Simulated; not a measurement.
# Si (Imma silicon): the structure under pressure

Aim: for Si (Imma silicon), follow the structure under pressure.

Method: DFT PBEsol, scalar-relativistic, plane waves, PAW.

## (1) The system as given

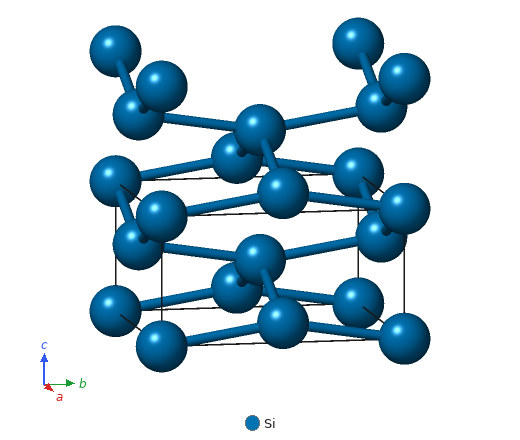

Start, viewed slightly off an axis; silicon blue. 1×1×2 cells are drawn. Atoms on the faces are drawn again on the opposite ones. The cell drawn here is the conventional one.

As a file:

```cif
data_structure
_symmetry_space_group_name_H-M 'Imma'
_symmetry_Int_Tables_number 74
_cell_length_a 4.5200
_cell_length_b 4.8500
_cell_length_c 2.5750
_cell_angle_alpha 90.000
_cell_angle_beta 90.000
_cell_angle_gamma 90.000
_cell_volume 56.45
loop_
_atom_site_label
_atom_site_type_symbol
_atom_site_symmetry_multiplicity
_atom_site_Wyckoff_symbol
_atom_site_fract_x
_atom_site_fract_y
_atom_site_fract_z
_atom_site_occupancy
Si1 Si 4 e 0.50000 0.25000 0.42500 1
```

## (2) Cell and atoms relaxed at 10 GPa

Input file input.yaml:

```yaml
crystal:
  lattice:
    - [-2.425, 2.26, 1.2875]
    - [2.425, -2.26, 1.2875]
    - [2.425, 2.26, -1.2875]
  atoms:
    - { symbol: Si, position: [0.0, 0.0, 0.0] }
    - { symbol: Si, position: [0.85, 0.35, 0.5] }
scf:
  occupations: { method: gaussian, width: 0.03 }
output:
  forces: true
  stress: true
  eigenvalues: true
  write_density: true
  write_potential: true
  elf: true
  volumetric_format: npy
hamiltonian:
  xc: pbesol
basis:
  ecutwfc: 450
kpoints:
  mp_grid: { grid: [24, 24, 24] }
relax:
  f_tol: 0.001
  max_steps: 60
  cell: { stress_tol: 0.01, p_target: 10 }
```

Run with:

```sh
$ dft run input.yaml --threads 1 --pin off --max-ram 2867MiB --backend cpu --events-out ev --progress --plain --runs-dir out
```

The log of the run:

```text
Engine: dft, x86_64-unknown-linux-gnu
Pseudopotentials: kind: paw
Pseudopotential: Si, paw, valence charge 4, recommended cutoff 420 eV (normal), Si.paw
Functional definition: PBEsol
  exchange = pbesol_x
  correlation = pbesol_c
Crystal: 2 atoms, lattice volume = 28.225 Å³
Basis set: ecut = 450 eV, 619 PW (Γ), exchange–correlation on 50×50×50 points (8 copies of the dense FFT grid, shifted against one another)
Bands: 8, of which v1, the nominal top of the filled ones, is band 4 counted from 1 (3 counted from 0)
Symmetry: 8 space group operations
Space group: Imma (ITA 74), of the structure as read, at distance tolerance 3.0e-5 Å
k-points: 1963 of 13824
Non-local potential: Si, projectors of the file, l = 0: 2, l = 1: 2, l = 2: 2
PAW form: soft (Blöchl's): semilocal exchange-correlation on the pseudo side does not see the compensation charge
PAW frozen core: Si, regenerated for the run's functional, and the local potential with it (the file was generated under x = pbe(κ = 0.804, μ = 0.2195149727645171), c = pbe(β = 0.06672455060314922))
PAW one-centre angular grid: Si, 110 points (default); XC on 64 Gauss nodes
Initial density: superposition of atomic densities (neutral atoms: chi_scale 0, normalization atom), corrected by the library's trained network
Initial wavefunctions: pseudopotential atomic-orbital guess
Functional: x = pbesol(κ = 0.804, μ = 0.12345679012345678), c = pbesol(β = 0.046)
SCF iter   1: F=—  HF=-1242.565465 eV  |F-HF|=—  |Δ(HF+E_count)|=         —  Δρ=1.78e-3  dr2=3.78e-4  ethr=1.77e-3  ⟨swp⟩=5.3  Hψ=129186  notcnv=0
preconditioner: auto → none  [metal: Δε(μ)=0.002 eV  Ē_g=10.615 eV  σ=0.030 eV  W_gap=0.04  n_scr=4 (ndim 8)  ℏωp=19.8 eV  f_vac=0.000  D(μ)=0.68/eV (n_scr^D=4)  sad-step TF]
SCF iter   2: F=—  HF=-1242.565513 eV  |F-HF|=—  |Δ(HF+E_count)|=   4.80e-5  Δρ=1.01e-3  dr2=1.26e-4  ethr=4.73e-6  ⟨swp⟩=1.9  Hψ=33719  notcnv=0  defer=2
SCF iter   3: F=—  HF=-1242.565532 eV  |F-HF|=—  |Δ(HF+E_count)|=   1.92e-5  Δρ=5.98e-5  dr2=7.06e-7  ethr=1.58e-6  ⟨swp⟩=1.0  Hψ=15259  notcnv=0  defer=2
SCF iter   4: F=—  HF=-1242.565533 eV  |F-HF|=—  |Δ(HF+E_count)|=   3.46e-7  Δρ=1.25e-5  dr2=2.16e-8  ethr=8.83e-9  ⟨swp⟩=2.5  Hψ=23141  notcnv=0  defer=2
iter 5 did not close the SCF: its close was put off for the readings that it lacked (scf_convergence_deferred on its scf_iter line)
SCF iter   5: F=-1242.565533 eV  HF=-1242.565533 eV  |F-HF|=1.61e-10  |Δ(HF+E_count)|=   4.38e-9  Δρ=1.09e-6  dr2=3.31e-10  ethr=2.70e-10  ⟨swp⟩=2.5  Hψ=22972  notcnv=0  defer=2
SCF iter   6: F=-1242.565533 eV  HF=-1242.565533 eV  |F-HF|=5.23e-12  |Δ(HF+E_count)|=  1.12e-10  Δρ=2.42e-7  dr2=1.30e-11  ethr=4.14e-12  ⟨swp⟩=4.3  Hψ=71837  notcnv=0
SCF 1 converged in 6 iterations: F = -1242.565533 eV  dr2 = 1.30e-11
relax step   1: F+E_penalty+E_count = -1242.56553264 eV  Δ(F+E_penalty+E_count) = +0.000e0 eV  max|allowed force component| = 9.469e-2 eV/Å  Δτ_max = 0.0000 Å  P = +7.406 GPa  Ω = 28.225 Å³  (6 SCF iters, dr2 threshold 1.00e-7 eV, accepted)
Crystal: 2 atoms, lattice volume = 27.788 Å³
Basis set: ecut = 450 eV, 611 PW (Γ), exchange–correlation on 50×50×50 points (8 copies of the dense FFT grid, shifted against one another)
Initial density: handed on by an earlier stage of this run
Initial wavefunctions: those handed on with the density
iter 1 solved again at ethr=5.71e-6 eV; its pass at ethr=3.10e-3 eV (dr2=4.57e-4 eV) is discarded
SCF iter   1: F=—  HF=-1242.547888 eV  |F-HF|=—  |Δ(HF+E_count)|=         —  Δρ=1.43e-3  dr2=5.28e-4  ethr=5.71e-6  ⟨swp⟩=2.2  Hψ=139204  notcnv=0
preconditioner: auto → none  [metal: Δε(μ)=0.005 eV  Ē_g=10.720 eV  σ=0.030 eV  W_gap=0.09  n_scr=4 (ndim 8)  ℏωp=19.9 eV  f_vac=0.000  D(μ)=0.79/eV (n_scr^D=4)]
SCF iter   2: F=—  HF=-1242.547693 eV  |F-HF|=—  |Δ(HF+E_count)|=   1.96e-4  Δρ=5.26e-4  dr2=6.38e-5  ethr=5.71e-6  ⟨swp⟩=1.4  Hψ=18263  notcnv=0
SCF iter   3: F=—  HF=-1242.547668 eV  |F-HF|=—  |Δ(HF+E_count)|=   2.43e-5  Δρ=4.76e-5  dr2=3.87e-7  ethr=7.97e-7  ⟨swp⟩=2.1  Hψ=22971  notcnv=0
SCF iter   4: F=-1242.547668 eV  HF=-1242.547668 eV  |F-HF|=8.24e-10  |Δ(HF+E_count)|=   1.23e-7  Δρ=3.99e-6  dr2=3.16e-9  ethr=2.50e-9  ⟨swp⟩=8.5  Hψ=106680  notcnv=0
SCF 2 converged in 4 iterations: F = -1242.547668 eV  dr2 = 3.16e-9
relax step   2: F+E_penalty+E_count = -1242.54766820 eV  Δ(F+E_penalty+E_count) = +1.786e-2 eV  max|allowed force component| = 6.061e-2 eV/Å  Δτ_max = 0.0030 Å  P = +9.754 GPa  Ω = 27.788 Å³  energy of the carried Pulay correction = +1.636e-5 eV  (4 SCF iters, dr2 threshold 2.00e-7 eV, accepted)
Crystal: 2 atoms, lattice volume = 27.706 Å³
Basis set: ecut = 450 eV, 599 PW (Γ), exchange–correlation on 50×50×50 points (8 copies of the dense FFT grid, shifted against one another)
iter 1 solved again at ethr=6.38e-6 eV; its pass at ethr=3.10e-3 eV (dr2=5.11e-4 eV) is discarded
SCF iter   1: F=—  HF=-1242.544661 eV  |F-HF|=—  |Δ(HF+E_count)|=         —  Δρ=1.45e-3  dr2=5.84e-4  ethr=6.38e-6  ⟨swp⟩=1.9  Hψ=138577  notcnv=0
preconditioner: auto → none  [metal: Δε(μ)=0.003 eV  Ē_g=10.737 eV  σ=0.030 eV  W_gap=0.06  n_scr=4 (ndim 8)  ℏωp=20.0 eV  f_vac=0.000  D(μ)=0.66/eV (n_scr^D=4)]
SCF iter   2: F=—  HF=-1242.544451 eV  |F-HF|=—  |Δ(HF+E_count)|=   2.10e-4  Δρ=4.98e-4  dr2=6.31e-5  ethr=6.38e-6  ⟨swp⟩=1.5  Hψ=19005  notcnv=0
SCF iter   3: F=—  HF=-1242.544429 eV  |F-HF|=—  |Δ(HF+E_count)|=   2.22e-5  Δρ=3.69e-5  dr2=2.08e-7  ethr=7.88e-7  ⟨swp⟩=2.1  Hψ=23077  notcnv=0
SCF iter   4: F=-1242.544429 eV  HF=-1242.544429 eV  |F-HF|=1.44e-9  |Δ(HF+E_count)|=   1.37e-8  Δρ=4.46e-6  dr2=4.03e-9  ethr=2.50e-9  ⟨swp⟩=8.2  Hψ=104817  notcnv=0
SCF 3 converged in 4 iterations: F = -1242.544429 eV  dr2 = 4.03e-9
relax step   3: F+E_penalty+E_count = -1242.54442891 eV  Δ(F+E_penalty+E_count) = +3.239e-3 eV  max|allowed force component| = 1.868e-2 eV/Å  Δτ_max = 0.0035 Å  P = +10.227 GPa  Ω = 27.706 Å³  energy of the carried Pulay correction = +1.949e-5 eV  (4 SCF iters, dr2 threshold 2.00e-7 eV, accepted)
[... from here on, the SCF cycles and remarks between the steps are left out ...]
relax step   4: F+E_penalty+E_count = -1242.54643655 eV  Δ(F+E_penalty+E_count) = -2.008e-3 eV  max|allowed force component| = 1.826e-2 eV/Å  Δτ_max = 0.0025 Å  P = +10.008 GPa  Ω = 27.735 Å³  energy of the carried Pulay correction = +1.837e-5 eV  (3 SCF iters, dr2 threshold 2.00e-7 eV, accepted)
relax step   5: F+E_penalty+E_count = -1242.54307740 eV  Δ(F+E_penalty+E_count) = +3.359e-3 eV  max|allowed force component| = 3.019e-3 eV/Å  Δτ_max = 0.0746 Å  P = +9.562 GPa  Ω = 27.653 Å³  energy of the carried Pulay correction = +2.148e-5 eV  (5 SCF iters, dr2 threshold 3.00e-8 eV, accepted)
relax step   6: F+E_penalty+E_count = -1242.53527986 eV  Δ(F+E_penalty+E_count) = +7.798e-3 eV  max|allowed force component| = 1.151e-3 eV/Å  Δτ_max = 0.0245 Å  P = +9.993 GPa  Ω = 27.518 Å³  energy of the carried Pulay correction = +2.663e-5 eV  (4 SCF iters, dr2 threshold 2.00e-7 eV, accepted)
relax step   7: F+E_penalty+E_count = -1242.52982380 eV  Δ(F+E_penalty+E_count) = +5.456e-3 eV  max|allowed force component| = 1.437e-2 eV/Å  Δτ_max = 0.0406 Å  P = +10.144 GPa  Ω = 27.425 Å³  energy of the carried Pulay correction = +3.019e-5 eV  (5 SCF iters, dr2 threshold 9.70e-8 eV, accepted)
relax step   8: F+E_penalty+E_count = -1242.52659812 eV  Δ(F+E_penalty+E_count) = +3.226e-3 eV  max|allowed force component| = 7.464e-3 eV/Å  Δτ_max = 0.0288 Å  P = +10.330 GPa  Ω = 27.371 Å³  energy of the carried Pulay correction = +3.224e-5 eV  (4 SCF iters, dr2 threshold 2.00e-7 eV, accepted)
relax step   9: F+E_penalty+E_count = -1242.53045595 eV  Δ(F+E_penalty+E_count) = -3.858e-3 eV  max|allowed force component| = 5.850e-3 eV/Å  Δτ_max = 0.0058 Å  P = +10.051 GPa  Ω = 27.426 Å³  energy of the carried Pulay correction = +3.012e-5 eV  (3 SCF iters, dr2 threshold 2.00e-7 eV, accepted)
relax step  10: F+E_penalty+E_count = -1242.53074348 eV  Δ(F+E_penalty+E_count) = -2.875e-4 eV  max|allowed force component| = 1.227e-3 eV/Å  Δτ_max = 0.0163 Å  P = +10.017 GPa  Ω = 27.429 Å³  energy of the carried Pulay correction = +3.003e-5 eV  (4 SCF iters, dr2 threshold 1.53e-7 eV, accepted)
relax step  11: F+E_penalty+E_count = -1242.53111734 eV  Δ(F+E_penalty+E_count) = -3.739e-4 eV  max|allowed force component| = 2.734e-4 eV/Å  Δτ_max = 0.0041 Å  P = +9.984 GPa  Ω = 27.435 Å³  energy of the carried Pulay correction = +2.981e-5 eV  (5 SCF iters, accepted)
relax step  12: F+E_penalty+E_count = -1242.53075790 eV  Δ(F+E_penalty+E_count) = +3.594e-4 eV  max|allowed force component| = 1.109e-4 eV/Å  Δτ_max = 0.0015 Å  P = +10.015 GPa  Ω = 27.429 Å³  energy of the carried Pulay correction = +3.003e-5 eV  (3 SCF iters, dr2 threshold 2.81e-9 eV, accepted)
relax step  13: F+E_penalty+E_count = -1242.53095290 eV  Δ(F+E_penalty+E_count) = -1.950e-4 eV  max|allowed force component| = 3.272e-5 eV/Å  Δτ_max = 0.0003 Å  P = +9.997 GPa  Ω = 27.432 Å³  energy of the carried Pulay correction = +2.991e-5 eV  (3 SCF iters, dr2 threshold 7.65e-10 eV, accepted)
Initial wavefunctions: pseudopotential atomic-orbital guess (no wavefunctions were taken with the density)
iter 1 solved again at ethr=3.12e-9 eV; its pass at ethr=3.10e-3 eV (dr2=2.49e-7 eV) is discarded
SCF iter   1: F=—  HF=-1242.530931 eV  |F-HF|=—  |Δ(HF+E_count)|=         —  Δρ=6.66e-6  dr2=8.55e-10  ethr=3.12e-9  ⟨swp⟩=3.3  Hψ=177003  notcnv=0
SCF iter   2: F=—  HF=-1242.530931 eV  |F-HF|=—  |Δ(HF+E_count)|=   3.88e-7  Δρ=3.34e-6  dr2=2.15e-10  ethr=1.07e-11  ⟨swp⟩=2.1  Hψ=20123  notcnv=0
SCF iter   3: F=-1242.530931 eV  HF=-1242.530931 eV  |F-HF|=2.27e-13  |Δ(HF+E_count)|=   1.10e-9  Δρ=2.32e-8  dr2=9.44e-14  ethr=1.00e-12  ⟨swp⟩=3.6  Hψ=65037  notcnv=0
SCF 14 converged in 3 iterations: F = -1242.530931 eV  dr2 = 9.44e-14
relax step  14: F+E_penalty+E_count = -1242.53093080 eV  Δ(F+E_penalty+E_count) = +2.210e-5 eV  max|allowed force component| = 3.207e-5 eV/Å  Δτ_max = 0.0000 Å  P = +9.994 GPa  Ω = 27.432 Å³  stress off target by 8.11e-3 GPa  SCF on the basis re-selected at this cell (its energy is not comparable with the rows above)  (3 SCF iters)
basis re-selected at this cell: Δ(F+E_penalty+E_count) = +2.210e-5 eV, ΔP = -0.003 GPa vs the last step (what re-selecting the basis moved, of the pressure what is left beyond the Pulay correction that the steps carried, after the strain that the cell walked since its last selection, with what the two solves' SCF thresholds leave and, on support functions, any second-order correction that the steps lacked; it is no measure of the basis error at this ecutwfc). This SCF's stress stands 8.11e-3 GPa from its target on what of the cell is left free (relax.cell.stress_tol is 1.00e-2 GPa) and its largest allowed force component is 3.21e-5 eV/Å (relax.f_tol is 1.00e-3 eV/Å): within both
SCF converged after 3 iterations
Free energy (F): -1242.530931 eV
Harris-Foulkes:  -1242.530931 eV  (|F-HF|=2.27e-13)
Internal energy: -1242.530544 eV  (E = F + TS)
E sigma→0 (E₀):  -1242.530737 eV
Entropy (-TS):   -0.000387 eV (-0.193 meV/atom)
Fermi energy:    11.132535 eV
--- Per-component energies (eV) ---
  E_band       = 42.174046
  E_kinetic    = 86.115152
  E_local      = 3.110785  (includes V_loc(G=0)·N_el)
  E_nonlocal   = 51.782121
  E_hartree    = 1.774197
  E_xc         = -112.609963
  E_vxc        = -97.859424  (∫ρ·V_xc dr)
  E_paw        = -997.447070  (= ΣΔE_a)
  E_vpaw       = -4.522992  (= ΣTr[D̂ρ^β])
  E_aug_tail   = 0.000010  (compensation charges beyond the density's cutoff)
  E_ewald      = -275.318896
  E_core_change = 0.063121  (= ΣΔE_core)
  E_smearing   = -0.000387  (= −TS)
  E_closure    = 0.000000  (closes the sum)
  Σ components = -1242.530931   (vs F -1242.530931, Δ=0.00e0)
--- Forces (eV/Å), atoms counted from 1 ---
  atom   1  Si     0.00000000     0.00000000     0.00003207
  atom   2  Si     0.00000000     0.00000000    -0.00003207
  max |Σ_I F_I| component: 1.36e-20 eV/Å
--- Stress (GPa, compression-positive) ---
        9.991893       0.000000       0.000000
        0.000000       9.992929       0.000000
        0.000000       0.000000       9.997064
  P = ⅓ Tr σ = 9.9940 GPa (99.940 kbar)
--- Band table (eV; the first three rows and the last of 1963) ---
  k-point 0: bands = ["-3.6392", "7.9839", "8.8454", "9.3834", "12.2109", "18.6680", "19.5304", "20.7155"]
  k-point 1: bands = ["-3.6158", "7.7054", "8.6483", "9.7585", "12.3914", "18.1704", "19.9924", "20.6721"]
  k-point 2: bands = ["-3.5458", "7.0099", "8.5953", "10.2183", "12.9194", "17.4063", "20.5063", "20.5551"]
  k-point 1962: bands = ["1.6014", "3.2575", "3.4027", "3.8310", "16.7341", "17.7807", "24.8187", "26.1396"]
--- Relaxed structure (13 steps of the walk, 13 accepted, 1 SCFs on fresh bases) ---
  F+E_penalty+E_count = -1242.53093080 eV   max|allowed force component| = 3.207e-5 eV/Å   (the final SCF, on the basis selected at the relaxed cell)
  cell:  # Å, volume = 27.4319 Å³
    - [-2.4140517870123475, 2.2250390228708405, 1.2767672001995722]
    - [2.4140517870123475, -2.2250390228708405, 1.2767672001995722]
    - [2.4140517870123475, 2.2250390228708405, -1.2767672001995722]
  atoms:
    - { symbol: Si, position: [-0.07504919730661339, -0.07504919730661339, 0.0] }
    - { symbol: Si, position: [0.9250491973066134, 0.42504919730661345, 0.49999999999999994] }
```

Wall time 6.4 min (1 thread of Intel Xeon at 2.30GHz, shared host); peak memory 0.97 GiB.

Step by step:

| step | energy from step 1 (eV/cell) | largest force component (eV/Å) | pressure (GPa) | volume (Å³) |
| --- | --- | --- | --- | --- |
| 1 | 0.0000 | 0.0947 | 7.41 | 28.22 |
| 2 | 0.0179 | 0.0606 | 9.75 | 27.79 |
| 3 | 0.0211 | 0.0187 | 10.23 | 27.71 |
| 4 | 0.0191 | 0.0183 | 10.01 | 27.74 |
| 5 | 0.0225 | 0.0030 | 9.56 | 27.65 |
| 6 | 0.0303 | 0.0012 | 9.99 | 27.52 |
| 7 | 0.0357 | 0.0144 | 10.14 | 27.42 |
| 8 | 0.0389 | 0.0075 | 10.33 | 27.37 |
| 9 | 0.0351 | 0.0059 | 10.05 | 27.43 |
| 10 | 0.0348 | 0.0012 | 10.02 | 27.43 |
| 11 | 0.0344 | 0.0003 | 9.98 | 27.43 |
| 12 | 0.0348 | 0.0001 | 10.02 | 27.43 |
| 13 | 0.0346 | 0.0000 | 10.00 | 27.43 |
| 14 | 0.0346 | 0.0000 | 9.99 | 27.43 |

Step 1 is the start. Step 14 repeats the geometry before it on a plane-wave basis chosen anew for that cell, so its energy need not be comparable with the rows above.

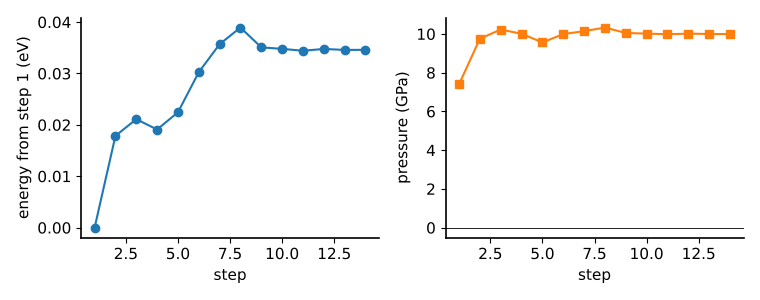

Energy and pressure along the relaxation.

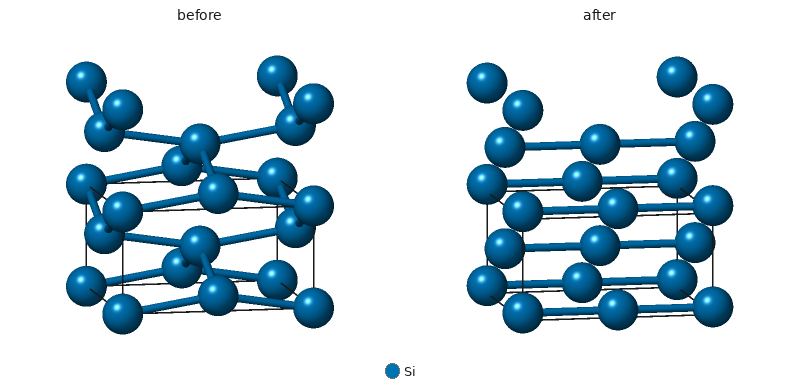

The structure before (left) and after (right) the relaxation, drawn at the same scale.

Lengths and angles in the start's conventional setting:

«Before» is this run's own start.

|  | before | after | change |
| --- | --- | --- | --- |
| a (Å) | 4.520 | 4.450 | -1.5 % |
| b (Å) | 4.850 | 4.828 | -0.5 % |
| c (Å) | 2.575 | 2.554 | -0.8 % |
| volume (Å³/atom) | 14.11 | 13.72 | -2.8 % |
| shortest distance (Å) | 2.433 | 2.414 | -0.8 % |
| space group (0.01 Å) | Imma | Cmmm | changed |

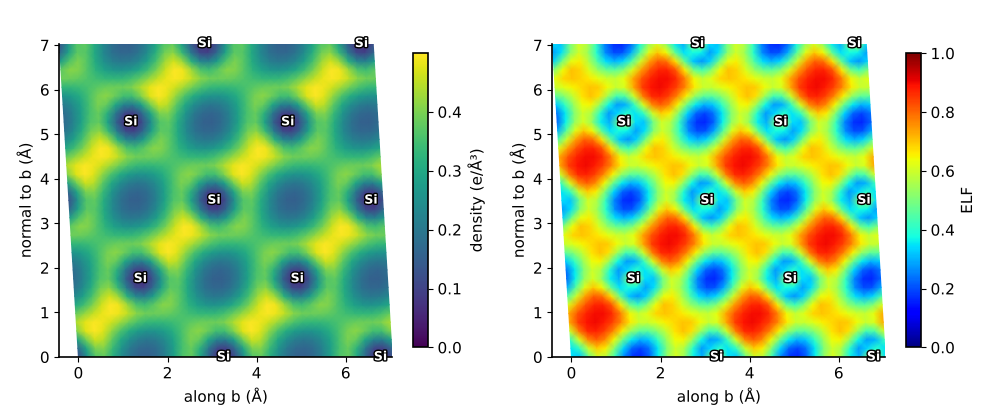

Density (left) and ELF (right) in a lattice plane of the grid's cell (edges 3.52 and 3.52 Å, at 0.925 of the third edge), which holds Si. Only atoms in the plane are labelled. Both are smooth fields of the valence electrons: close to the nuclei they are not physical.

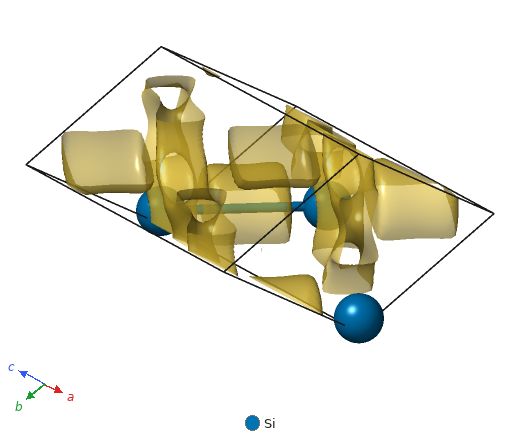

Surface of ELF = 0.64, drawn in one cell.

The highest ELF values outside the cores: 0.90 on the Si–Si line, 1.1 Å from Si; 0.70 beside Si, off the lines to its neighbours, 0.9 Å from Si.

(Continued in part 2 of 3.)
